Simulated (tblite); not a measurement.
# Geometry relaxation of C4H9F3Si2

The run: geometry relaxation of C4H9F3Si2, SMILES FC(F)(F)[SiH2][SiH2]C1CC1. Method and program: GFN2-xTB geometry optimisation, gas phase (tblite 0.8.0).

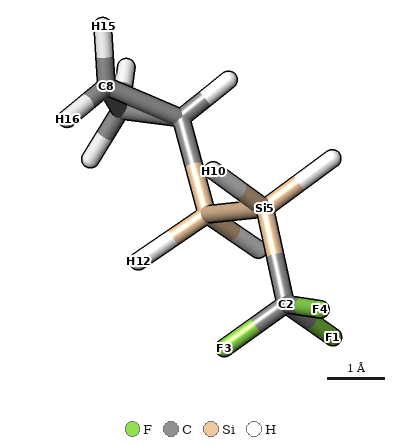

*The input geometry (stick view, seen at a tilt; atoms are numbered from 1 in the order of the input).*

Bond lengths as drawn: C–C 1.50 Å, C–F 1.35 to 1.37 Å, C–H 1.08 to 1.09 Å, C–Si 1.80 to 1.87 Å, H–Si 1.48 to 1.50 Å and Si–Si 2.30 Å.

## Input
```
{"job": {"kind": "relax", "xc": "GFN2-xTB", "basis": "xTB"}, "charge": 0, "multiplicity": 1}
F      3.243400    -0.106400     1.990700
C      3.218300     0.220900     0.663700
F      3.181600     1.565900     0.598200
F      4.426000    -0.151300     0.161800
Si     1.851900    -0.574900    -0.203300
Si    -0.051000     0.210700     0.815100
C     -1.574300    -0.526800     0.008700
C     -2.186800     0.173100    -1.165500
C     -2.884800     0.186400     0.164200
H      1.801000    -0.235300    -1.664200
H      1.868000    -2.070600    -0.136900
H     -0.117700     1.690400     0.722300
H     -0.048000    -0.155600     2.266900
H     -1.595100    -1.614300     0.026700
H     -2.628900    -0.436200    -1.952200
H     -1.785100     1.105900    -1.521300
H     -3.786500    -0.407200     0.276900
H     -2.940500     1.131700     0.689900
```

The first line tells a small driver script what to run in tblite; the rest is the geometry in Å.

Run on 1 CPU thread, shared host.

Launch command:
```bash
OMP_NUM_THREADS=1 python <driver script> task.json out
```

## The program's output
```
step      E/eV     max force
  0    -837.01222    4.474
  1    -837.26538    1.305
  2    -837.32817    0.588
  3    -837.36768    0.390
  4    -837.38319    0.306
  5    -837.39768    0.331
  6    -837.40726    0.274
  7    -837.41725    0.233
  8    -837.42586    0.209
  9    -837.43325    0.185
 10    -837.43812    0.170
 11    -837.44164    0.125
 12    -837.44458    0.136
 13    -837.44667    0.113
 14    -837.44787    0.084
 15    -837.44864    0.068
 16    -837.44946    0.066
 17    -837.45035    0.079
 18    -837.45099    0.064
 19    -837.45137    0.056
 20    -837.45171    0.055
 21    -837.45214    0.066
 22    -837.45260    0.082
 23    -837.45299    0.071
 24    -837.45330    0.041
 25    -837.45362    0.050
 26    -837.45397    0.058
 27    -837.45423    0.045
 28    -837.45435    0.026
 29    -837.45441    0.021
 30    -837.45449    0.037
 31    -837.45461    0.046
 32    -837.45474    0.042
 33    -837.45483    0.025
 34    -837.45488    0.015
 35    -837.45490    0.012
 36    -837.45493    0.016
 37    -837.45496    0.015
 38    -837.45500    0.017
 39    -837.45504    0.018
 40    -837.45509    0.019
 41    -837.45515    0.026
 42    -837.45521    0.022
 43    -837.45526    0.016
 44    -837.45530    0.013
 45    -837.45532    0.010
```

## Trajectory as extended XYZ (Å, eV, eV/Å), 12 of the 46 frames kept, from step=0 to step=45
```
18
Properties=species:S:1:pos:R:3:forces:R:3 step=0 energy=-837.01222
F     3.2434   -0.1064    1.9907    0.1120   0.2450  -0.4790
C     3.2183    0.2209    0.6637    2.5310   0.7380   1.2700
F     3.1816    1.5659    0.5982    0.0920  -0.1010   0.1240
F     4.4260   -0.1513    0.1618   -0.0440   0.2370   0.3160
Si    1.8519   -0.5749   -0.2033   -3.3990  -1.8910  -2.2100
Si   -0.0510    0.2107    0.8151    0.0910   0.3720   0.6960
C    -1.5743   -0.5268    0.0087    0.2520   0.1330   0.2770
C    -2.1868    0.1731   -1.1655   -0.6160  -0.3530  -0.0550
C    -2.8848    0.1864    0.1642   -0.2680  -0.0440  -0.2830
H     1.8010   -0.2353   -1.6642    0.5000  -0.0590   0.5800
H     1.8680   -2.0706   -0.1369    0.4850   0.5860   0.0540
H    -0.1177    1.6904    0.7223   -0.0910  -0.2070   0.0680
H    -0.0480   -0.1556    2.2669   -0.1070   0.1540  -0.3520
H    -1.5951   -1.6143    0.0267   -0.2000   0.1660  -0.1690
H    -2.6289   -0.4362   -1.9522    0.1580   0.1500   0.1470
H    -1.7851    1.1059   -1.5213    0.1970  -0.0060   0.0050
H    -3.7865   -0.4072    0.2769    0.1470   0.0630  -0.0290
H    -2.9405    1.1317    0.6899    0.1610  -0.1830   0.0390
18
Properties=species:S:1:pos:R:3:forces:R:3 step=4 energy=-837.38319
F     3.2613   -0.0928    1.9834   -0.0100  -0.0350  -0.2110
C     3.2462    0.2093    0.6605    0.0180  -0.0010  -0.0570
F     3.1958    1.5666    0.6090   -0.0210  -0.2590  -0.0720
F     4.4573   -0.1375    0.1805   -0.0910   0.0360   0.0630
Si    1.7285   -0.6254   -0.2651    0.1850   0.1210   0.1450
Si   -0.0639    0.2350    0.8533   -0.2080   0.0260  -0.0210
C    -1.5743   -0.5123    0.0221   -0.1130   0.0030   0.0050
C    -2.2052    0.1692   -1.1631    0.0330  -0.0170  -0.0430
C    -2.8970    0.1853    0.1535   -0.0970   0.0010   0.0540
H     1.8414   -0.2346   -1.6604    0.2490   0.0100  -0.1770
H     1.9088   -2.0640   -0.1352    0.2530  -0.1130  -0.0250
H    -0.1257    1.6873    0.7292   -0.0700   0.2040   0.0640
H    -0.0569   -0.1462    2.2599   -0.0690   0.0170   0.2550
H    -1.6106   -1.5985    0.0150   -0.0730   0.0870  -0.0320
H    -2.6231   -0.4373   -1.9528    0.0430  -0.0430   0.0010
H    -1.7759    1.0938   -1.5173    0.0500   0.0010  -0.0070
H    -3.7862   -0.4102    0.2767   -0.0810  -0.0540   0.0070
H    -2.9293    1.1186    0.6926    0.0010   0.0140   0.0530
18
Properties=species:S:1:pos:R:3:forces:R:3 step=8 energy=-837.42586
F     3.2602   -0.1060    1.9599   -0.0630  -0.1030   0.1090
C     3.2470    0.1940    0.6422    0.0420  -0.0080   0.0210
F     3.1908    1.5423    0.5914   -0.0590   0.1430  -0.0790
F     4.4654   -0.1359    0.1852    0.0730  -0.0980  -0.1320
Si    1.7306   -0.6219   -0.2657   -0.0580  -0.0590  -0.0940
Si   -0.0934    0.2498    0.8702    0.1950  -0.0050   0.0300
C    -1.5954   -0.5054    0.0286    0.0640  -0.0170   0.0540
C    -2.2103    0.1707   -1.1631   -0.0530   0.0440   0.0210
C    -2.9182    0.1870    0.1523   -0.0210   0.0220  -0.0270
H     1.9066   -0.2382   -1.6780    0.1090  -0.0680   0.1650
H     1.9742   -2.0693   -0.1420    0.0980   0.1690  -0.0400
H    -0.1451    1.7200    0.7474   -0.0610  -0.1100   0.0740
H    -0.0770   -0.1339    2.2973   -0.0710   0.1000  -0.1110
H    -1.6315   -1.5868    0.0065   -0.0310  -0.0740   0.0340
H    -2.6123   -0.4469   -1.9536    0.0210   0.0160   0.0210
H    -1.7652    1.0891   -1.5174   -0.0420  -0.0040   0.0060
H    -3.8038   -0.4184    0.2773   -0.0220   0.0760  -0.0280
H    -2.9313    1.1160    0.7031   -0.1210  -0.0230  -0.0230
18
Properties=species:S:1:pos:R:3:forces:R:3 step=12 energy=-837.44458
F     3.2522   -0.1251    1.9547    0.0580   0.0700  -0.0660
C     3.2527    0.1873    0.6356   -0.0500  -0.0050  -0.0220
F     3.1826    1.5398    0.5723    0.0770  -0.0690   0.0620
F     4.4704   -0.1480    0.1705   -0.0860   0.0190   0.0280
Si    1.7315   -0.6224   -0.2708    0.0540   0.0340   0.0540
Si   -0.0850    0.2512    0.8746   -0.0860  -0.0650  -0.0830
C    -1.6000   -0.5035    0.0383   -0.0150  -0.0070  -0.0030
C    -2.2152    0.1739   -1.1575    0.0570  -0.0280  -0.0020
C    -2.9281    0.1889    0.1511    0.0140  -0.0050   0.0480
H     1.9607   -0.2500   -1.6670    0.0380   0.0130  -0.0500
H     2.0265   -2.0504   -0.1525    0.0340  -0.0530  -0.0030
H    -0.1654    1.7186    0.7704   -0.0060  -0.0520   0.0170
H    -0.0991   -0.1102    2.3016   -0.0020   0.0240  -0.0190
H    -1.6464   -1.5880    0.0104    0.0150   0.0430   0.0550
H    -2.6041   -0.4489   -1.9500   -0.0140   0.0110   0.0140
H    -1.7681    1.0890   -1.5160   -0.0330   0.0270   0.0280
H    -3.8182   -0.4104    0.2713   -0.0010   0.0040  -0.0380
H    -2.9557    1.1145    0.7046   -0.0530   0.0390  -0.0190
18
Properties=species:S:1:pos:R:3:forces:R:3 step=16 energy=-837.44946
F     3.2583   -0.1216    1.9506    0.0180  -0.0030   0.0590
C     3.2492    0.1870    0.6336    0.0320   0.0330   0.0340
F     3.1918    1.5371    0.5761    0.0220   0.0610   0.0100
F     4.4622   -0.1523    0.1656    0.0210  -0.0340  -0.0430
Si    1.7377   -0.6223   -0.2704   -0.0260  -0.0370  -0.0440
Si   -0.0896    0.2427    0.8663    0.0460   0.0100   0.0230
C    -1.6044   -0.5041    0.0411   -0.0210  -0.0020   0.0140
C    -2.2125    0.1728   -1.1548   -0.0500   0.0210  -0.0040
C    -2.9298    0.1902    0.1540   -0.0410   0.0170  -0.0320
H     1.9801   -0.2517   -1.6681    0.0120   0.0070  -0.0050
H     2.0448   -2.0509   -0.1558    0.0120  -0.0110   0.0020
H    -0.1719    1.7086    0.7781    0.0010   0.0020  -0.0220
H    -0.1052   -0.1004    2.2970    0.0080  -0.0200   0.0010
H    -1.6485   -1.5866    0.0215   -0.0230  -0.0300   0.0200
H    -2.6047   -0.4475   -1.9470   -0.0130   0.0040  -0.0060
H    -1.7740    1.0934   -1.5103    0.0070  -0.0010   0.0200
H    -3.8218   -0.4079    0.2632   -0.0070  -0.0180  -0.0110
H    -2.9708    1.1200    0.7010    0.0020   0.0010  -0.0160
18
Properties=species:S:1:pos:R:3:forces:R:3 step=20 energy=-837.45171
F     3.2676   -0.1179    1.9559    0.0200   0.0080  -0.0190
C     3.2518    0.1920    0.6379   -0.0020  -0.0100  -0.0060
F     3.2038    1.5436    0.5818    0.0200  -0.0220   0.0020
F     4.4584   -0.1596    0.1568   -0.0100   0.0090   0.0110
Si    1.7410   -0.6268   -0.2756    0.0300   0.0310   0.0340
Si   -0.0882    0.2384    0.8641   -0.0150  -0.0040  -0.0050
C    -1.6120   -0.5040    0.0448    0.0010   0.0080   0.0010
C    -2.2182    0.1742   -1.1539    0.0130  -0.0180   0.0000
C    -2.9383    0.1929    0.1511   -0.0020  -0.0190   0.0150
H     1.9939   -0.2508   -1.6713    0.0010  -0.0040   0.0170
H     2.0581   -2.0546   -0.1573    0.0020   0.0210  -0.0030
H    -0.1748    1.7043    0.7770    0.0120   0.0030  -0.0280
H    -0.1059   -0.1001    2.2960    0.0190  -0.0270  -0.0010
H    -1.6556   -1.5885    0.0320   -0.0410   0.0320  -0.0060
H    -2.6082   -0.4456   -1.9473   -0.0080   0.0130  -0.0160
H    -1.7757    1.0955   -1.5029    0.0030  -0.0170  -0.0030
H    -3.8268   -0.4106    0.2566   -0.0270   0.0060   0.0090
H    -2.9797    1.1239    0.6958   -0.0170  -0.0110  -0.0030
18
Properties=species:S:1:pos:R:3:forces:R:3 step=25 energy=-837.45362
F     3.2832   -0.1138    1.9584    0.0040  -0.0140   0.0150
C     3.2577    0.1948    0.6415    0.0290   0.0060   0.0020
F     3.2212    1.5459    0.5866   -0.0030   0.0130  -0.0110
F     4.4570   -0.1650    0.1507    0.0410  -0.0060  -0.0030
Si    1.7490   -0.6215   -0.2702   -0.0500   0.0010   0.0050
Si   -0.0910    0.2345    0.8621    0.0020  -0.0030  -0.0080
C    -1.6210   -0.5029    0.0486   -0.0200  -0.0190   0.0000
C    -2.2229    0.1715   -1.1531   -0.0220   0.0180  -0.0010
C    -2.9483    0.1918    0.1503   -0.0090   0.0260  -0.0150
H     2.0056   -0.2505   -1.6661    0.0010   0.0130   0.0100
H     2.0700   -2.0486   -0.1585    0.0030   0.0130   0.0120
H    -0.1718    1.7010    0.7641    0.0030  -0.0130  -0.0040
H    -0.0983   -0.1113    2.2930    0.0050  -0.0050  -0.0130
H    -1.6766   -1.5848    0.0394    0.0080  -0.0450  -0.0020
H    -2.6136   -0.4403   -1.9526    0.0070  -0.0160   0.0110
H    -1.7758    1.0918   -1.4976   -0.0030   0.0100  -0.0090
H    -3.8388   -0.4106    0.2544    0.0140   0.0070   0.0010
H    -2.9943    1.1244    0.6907   -0.0120   0.0140   0.0110
18
Properties=species:S:1:pos:R:3:forces:R:3 step=29 energy=-837.45441
F     3.2914   -0.1138    1.9598    0.0060  -0.0020  -0.0070
C     3.2642    0.1955    0.6425    0.0020  -0.0050  -0.0030
F     3.2289    1.5470    0.5869    0.0060  -0.0070  -0.0040
F     4.4626   -0.1669    0.1493    0.0050   0.0070   0.0070
Si    1.7481   -0.6178   -0.2663    0.0210  -0.0010  -0.0030
Si   -0.0955    0.2315    0.8597    0.0030  -0.0070  -0.0030
C    -1.6282   -0.5055    0.0495    0.0000   0.0050   0.0000
C    -2.2270    0.1723   -1.1530   -0.0010  -0.0030   0.0010
C    -2.9536    0.1949    0.1489   -0.0020  -0.0040   0.0050
H     2.0099   -0.2478   -1.6611   -0.0040   0.0180  -0.0010
H     2.0750   -2.0430   -0.1564   -0.0020  -0.0040   0.0140
H    -0.1697    1.6975    0.7572   -0.0100  -0.0050   0.0040
H    -0.0935   -0.1177    2.2892   -0.0070   0.0010  -0.0010
H    -1.6847   -1.5888    0.0416   -0.0020   0.0110  -0.0060
H    -2.6148   -0.4407   -1.9530   -0.0080  -0.0070   0.0070
H    -1.7766    1.0915   -1.4974   -0.0050  -0.0030  -0.0030
H    -3.8424   -0.4090    0.2539   -0.0140   0.0050  -0.0070
H    -3.0028    1.1271    0.6907    0.0100   0.0010  -0.0020
18
Properties=species:S:1:pos:R:3:forces:R:3 step=33 energy=-837.45483
F     3.2985   -0.1151    1.9594   -0.0010   0.0050   0.0020
C     3.2705    0.1948    0.6424    0.0080   0.0010   0.0000
F     3.2355    1.5460    0.5855    0.0000   0.0040   0.0070
F     4.4696   -0.1663    0.1505    0.0070  -0.0070  -0.0070
Si    1.7529   -0.6164   -0.2653    0.0120  -0.0040  -0.0060
Si   -0.0950    0.2273    0.8568   -0.0220   0.0040   0.0110
C    -1.6325   -0.5054    0.0503    0.0040  -0.0030  -0.0080
C    -2.2308    0.1723   -1.1526    0.0060  -0.0090  -0.0020
C    -2.9577    0.1960    0.1493    0.0090   0.0020  -0.0050
H     2.0107   -0.2386   -1.6588    0.0000   0.0010   0.0020
H     2.0771   -2.0417   -0.1492    0.0010  -0.0020  -0.0020
H    -0.1730    1.6929    0.7551   -0.0060   0.0020   0.0040
H    -0.0937   -0.1209    2.2865   -0.0050  -0.0010   0.0000
H    -1.6900   -1.5885    0.0403   -0.0030   0.0030   0.0000
H    -2.6186   -0.4441   -1.9501   -0.0070   0.0070   0.0000
H    -1.7793    1.0903   -1.4989   -0.0110  -0.0090  -0.0030
H    -3.8492   -0.4056    0.2508    0.0090   0.0140   0.0080
H    -3.0036    1.1291    0.6899   -0.0020  -0.0060   0.0000
18
Properties=species:S:1:pos:R:3:forces:R:3 step=37 energy=-837.45496
F     3.3004   -0.1147    1.9594    0.0070  -0.0010  -0.0020
C     3.2734    0.1948    0.6423   -0.0040   0.0000   0.0000
F     3.2375    1.5461    0.5862    0.0090  -0.0020   0.0000
F     4.4725   -0.1671    0.1498   -0.0060   0.0040   0.0040
Si    1.7547   -0.6162   -0.2650   -0.0070   0.0050   0.0090
Si   -0.0968    0.2268    0.8572    0.0140  -0.0020  -0.0050
C    -1.6330   -0.5060    0.0494    0.0010  -0.0020  -0.0020
C    -2.2314    0.1710   -1.1532   -0.0070   0.0030  -0.0050
C    -2.9575    0.1967    0.1487    0.0000   0.0010   0.0050
H     2.0116   -0.2361   -1.6581    0.0010  -0.0020   0.0030
H     2.0784   -2.0418   -0.1480    0.0010   0.0030  -0.0050
H    -0.1753    1.6924    0.7554   -0.0060   0.0010   0.0040
H    -0.0951   -0.1221    2.2865   -0.0070  -0.0020   0.0040
H    -1.6921   -1.5887    0.0400    0.0000  -0.0080   0.0020
H    -2.6213   -0.4443   -1.9501   -0.0080  -0.0040  -0.0060
H    -1.7814    1.0889   -1.5003    0.0040   0.0040  -0.0080
H    -3.8497   -0.4027    0.2517   -0.0020  -0.0050   0.0050
H    -3.0038    1.1292    0.6898    0.0090   0.0090  -0.0010
18
Properties=species:S:1:pos:R:3:forces:R:3 step=41 energy=-837.45515
F     3.3062   -0.1141    1.9598    0.0030  -0.0060   0.0060
C     3.2777    0.1952    0.6428   -0.0010   0.0020   0.0070
F     3.2444    1.5464    0.5875    0.0010   0.0050  -0.0060
F     4.4760   -0.1678    0.1494   -0.0050  -0.0030  -0.0040
Si    1.7567   -0.6145   -0.2623    0.0070   0.0010  -0.0050
Si   -0.0966    0.2251    0.8566   -0.0260  -0.0010   0.0020
C    -1.6335   -0.5078    0.0466   -0.0040   0.0060  -0.0040
C    -2.2345    0.1693   -1.1556   -0.0020   0.0000   0.0050
C    -2.9565    0.1980    0.1489   -0.0030   0.0010  -0.0020
H     2.0121   -0.2320   -1.6553    0.0010  -0.0050   0.0060
H     2.0796   -2.0407   -0.1475    0.0010   0.0090  -0.0050
H    -0.1813    1.6910    0.7574    0.0010  -0.0070   0.0030
H    -0.0998   -0.1251    2.2865   -0.0030   0.0000  -0.0110
H    -1.6952   -1.5909    0.0399    0.0040   0.0150  -0.0030
H    -2.6291   -0.4457   -1.9512    0.0030   0.0030   0.0120
H    -1.7846    1.0868   -1.5057    0.0020  -0.0130   0.0010
H    -3.8504   -0.3987    0.2551    0.0070  -0.0050   0.0040
H    -3.0001    1.1317    0.6889    0.0150  -0.0010  -0.0060
18
Properties=species:S:1:pos:R:3:forces:R:3 step=45 energy=-837.45532
F     3.3120   -0.1145    1.9611   -0.0010   0.0050   0.0020
C     3.2808    0.1960    0.6444    0.0010  -0.0010   0.0000
F     3.2508    1.5473    0.5879   -0.0040  -0.0010   0.0060
F     4.4773   -0.1693    0.1482   -0.0030  -0.0070  -0.0040
Si    1.7582   -0.6121   -0.2597   -0.0050   0.0050   0.0030
Si   -0.0999    0.2237    0.8560    0.0080   0.0010  -0.0040
C    -1.6347   -0.5083    0.0436    0.0000   0.0000   0.0050
C    -2.2379    0.1680   -1.1573    0.0020  -0.0020  -0.0010
C    -2.9561    0.1995    0.1489    0.0000   0.0020  -0.0010
H     2.0138   -0.2301   -1.6522    0.0010   0.0030  -0.0050
H     2.0820   -2.0381   -0.1491    0.0020   0.0010   0.0010
H    -0.1866    1.6893    0.7602    0.0030   0.0020   0.0000
H    -0.1053   -0.1277    2.2851   -0.0040  -0.0040  -0.0020
H    -1.6973   -1.5910    0.0392    0.0000  -0.0010  -0.0070
H    -2.6358   -0.4470   -1.9508   -0.0010  -0.0090   0.0030
H    -1.7864    1.0830   -1.5106    0.0030   0.0020   0.0010
H    -3.8497   -0.3966    0.2596   -0.0020   0.0030   0.0030
H    -2.9940    1.1342    0.6871    0.0000   0.0010   0.0010
```

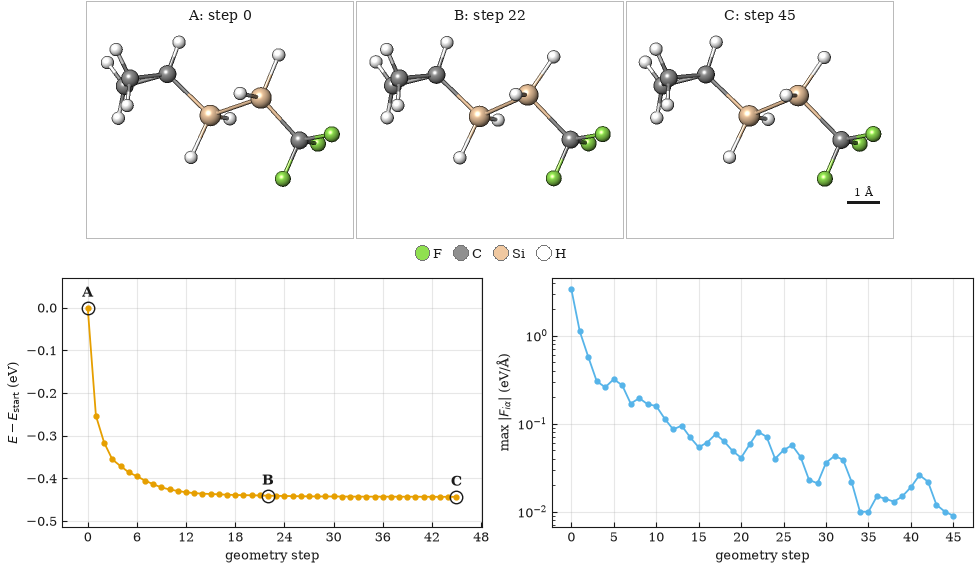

*Frames of the relaxation (ball-and-stick view, seen at a tilt) above the curves, on which the letters mark them (steps are counted from 0).*

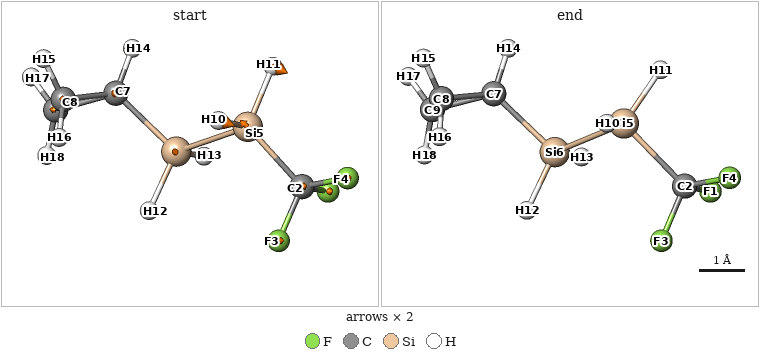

*Before (left) and after (right) the relaxation, at one scale (ball-and-stick view, seen at a tilt). The orange arrows give the displacements, magnified 2 times.*

The energy falls by 0.443 eV in 45 geometry steps. The largest force component goes from 3.4 to 0.009 eV/Å. The largest moves after the best rigid fit, 0.22 Å, are those of H10 and H11. Largest moves by element: H 0.22 Å, Si 0.12 Å, F 0.07 Å, C 0.07 Å. Among the contacts that change: C2–Si5 1.803 → 1.946 Å, Si5–H10 1.501 → 1.466 Å, Si5–Si6 2.297 → 2.323 Å, C2–F4 1.360 → 1.346 Å. Among the angles that change: C2–Si5–H11 114.3° → 101.3°, C2–Si5–H10 113.2° → 101.3°, Si6–Si5–H10 109.0° → 120.1°. (Atoms are counted from 1 in the order of the input.)

## Results in brief

| quantity | value |
| --- | --- |
| outcome | converged |
| total energy | −837.4553 eV |
| peak memory | 0.18 GiB |

Cost: the GFN2-xTB geometry optimisation behind this (18 atoms in its input) took 0.32 s (wall time) on one thread of Arm Neoverse V2. The machine was shared with other jobs.
